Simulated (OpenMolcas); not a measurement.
# [AlH4]− (SMILES [AlH4-]), step by step

Aim: the energy (HF/STO-3G), then the energy (FCI/STO-3G) of [AlH4]−. 

Program for the calculation: OpenMolcas 26.06.

## Step 1: Starting point

The species is [AlH4]− (5 atoms), meant as a singlet with charge -1. As SMILES, `[AlH4-]`. The Al1–H4 distance was set to 2.848 Å, away from the relaxed value. At this shape the atoms don't form one bonded unit as the SMILES string has it.

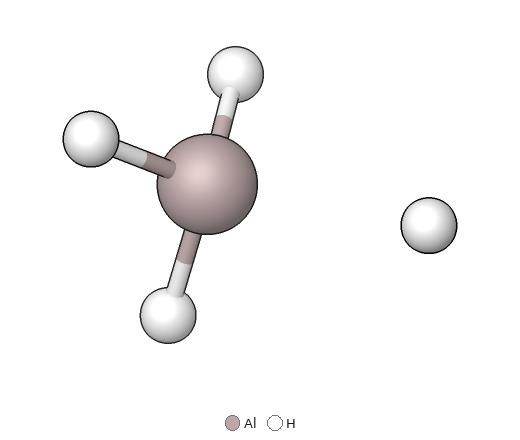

The structure, seen from a chosen angle (aluminium light grey, hydrogen white).

## Step 2: The energy at HF/STO-3G (run 1)

step1.inp

```
* AlH4 Hartree-Fock

&GATEWAY
 BASLIB
 $CurrDir
 COORD
 5
 angstrom
 Al       0.152839       0.387938       1.146099
 H        1.596369      -0.116392       1.703589
 H       -1.030111      -0.216622       2.086309
 H       -0.203840      -0.517130      -1.530710
 H        0.096189       2.013728       1.183429
 BASIS
 STO-3G
 GROUP
 NoSym

&SEWARD

&SCF
 CHARGE
 -1
 PRORBITALS
 1 1
```

The basis set STO-3G is read from a file made from the Basis Set Exchange's data (not shown).

Run with:

```bash
$ export MOLCAS_MEM=1860
$ pymolcas step1.inp > step1.log
```

Standard output:

```text
--- Start Module: gateway ---
[...]
--- Stop Module: gateway /rc=_RC_ALL_IS_WELL_ ---
--- Start Module: seward ---
[...]
      Basis functions           13
--- Stop Module: seward /rc=_RC_ALL_IS_WELL_ ---
--- Start Module: scf ---
[...]
       Convergence after  11 Iterations
[...]
::    Total SCF energy                               -240.9475337064
[...]
      Total spin, S                                     0.0000000000
[...]
      Total electronic charge=   18.000000
      Total            charge=   -1.000000
[...]
      Dipole Moment (debye):
      Origin of the operator (angstrom)=    0.1479    0.3753    1.1090
                   X=  6.9227E-01               Y=  1.7582E+00               Z=  5.1864E+00           Total=  5.5199E+00
      Center of Charge (angstrom)
[...]
--- Stop Module: scf /rc=_RC_ALL_IS_WELL_ ---
[...]
```

It took 1.4 s on 1 thread of Arm Neoverse V2, shared host; peak memory 0.37 GiB.

## Step 3: A single-point energy at FCI/STO-3G (run 2)

step2.input

```
* AlH4 full CI

&GATEWAY
  BasLib
  $CurrDir
  Coord
  5
  angstrom
  Al       0.152839       0.387938       1.146099
  H        1.596369      -0.116392       1.703589
  H       -1.030111      -0.216622       2.086309
  H       -0.203840      -0.517130      -1.530710
  H        0.096189       2.013728       1.183429
  Basis
  STO-3G
  Group
  NoSym

&SEWARD

&RASSCF
  FileOrb
  $CurrDir/step1.ScfOrb
  Spin
  1
  Nactel
  8 0 0
  Inactive
  5
  Ras2
  8
  CIRoot
  3 3 1
  OrbListing
  Nothing
  CIOnly
```

The basis set STO-3G is read from a file made from the Basis Set Exchange's data (not shown).

Run with:

```bash
$ export MOLCAS_MEM=1860
$ pymolcas step2.input > step2.log
```

Standard output:

```text
--- Start Module: gateway ---
[...]
--- Stop Module: gateway /rc=_RC_ALL_IS_WELL_ ---
--- Start Module: seward ---
[...]
      Basis functions           13
--- Stop Module: seward /rc=_RC_ALL_IS_WELL_ ---
--- Start Module: rasscf ---
[...]
      Number of active orbitals                  8
[...]
      Spin quantum number                      0.0
[...]
      Active orbitals                            8
[...]
      Number of CSFs                          1764
[...]
      Number of root(s) required                 3
[...]
      printout of CI-coefficients larger than  0.05 for root  1
      energy=    -241.033018
      conf/sym  11111111     Coeff  Weight
             1  22220000  -0.91799 0.84271
             2  222ud000   0.22670 0.05139
            18  22202000   0.24868 0.06184
            63  22020020   0.05220 0.00273
            82  u2d20ud0  -0.05337 0.00285
            97  20220002   0.05211 0.00272
[...]
      Natural orbitals and occupation numbers for root  1
      sym 1:   1.979998   1.971153   1.971139   1.838026   0.169488   0.028640   0.020786   0.020770
      Natural orbitals and occupation numbers for root  2
      sym 1:   1.978644   1.965871   1.965849   0.154896   1.861781   0.026134   0.023423   0.023402
      Natural orbitals and occupation numbers for root  3
      sym 1:   1.985404   1.973520   0.987996   1.925372   1.021791   0.058285   0.022058   0.025574
      ************************************************************************************************************************
      *                                                    Final results                                                     *
[...]
::    RASSCF root number  1 Total energy:   -241.03301760
::    RASSCF root number  2 Total energy:   -240.86681538
::    RASSCF root number  3 Total energy:   -240.69959099
[...]
      Total electronic charge=   18.000000
      Total            charge=   -1.000000
[...]
      Dipole Moment (debye):
      Origin of the operator (angstrom)=    0.1479    0.3753    1.1090
                   X=  8.2427E-01               Y=  6.9402E-01               Z=  7.9197E+00           Total=  7.9927E+00
      Center of Charge (angstrom)
[...]
--- Stop Module: rasscf /rc=_RC_ALL_IS_WELL_ ---
[...]
```

It took 1.7 s on 1 thread of Arm Neoverse V2, shared host; peak memory 0.37 GiB.

The roots found:

```csv
excited state,energy (eV)
1,4.523
2,9.073
```

## Step 4: What came out

| quantity | value |
| --- | --- |
| run 1, HF/STO-3G: total energy | -240.94753 Eh |
| run 1, HF/STO-3G: HOMO energy | 3.26 eV |
| run 1, HF/STO-3G: LUMO energy | 13.29 eV |
| run 1, HF/STO-3G: HOMO–LUMO gap (to an unbound level, set by the basis) | 10.03 eV |
| run 2, FCI/STO-3G: total energy | -241.03302 Eh |
| run 2, FCI/STO-3G: lowest excitation energy within this active space | 4.52 eV |

What this shows: The HOMO (run 1, HF/STO-3G) lies at positive energy, 3.26 eV: the electron is unbound at this level or held by a compact basis; values depend on the basis. Excitation energies in a minimal basis are rough.
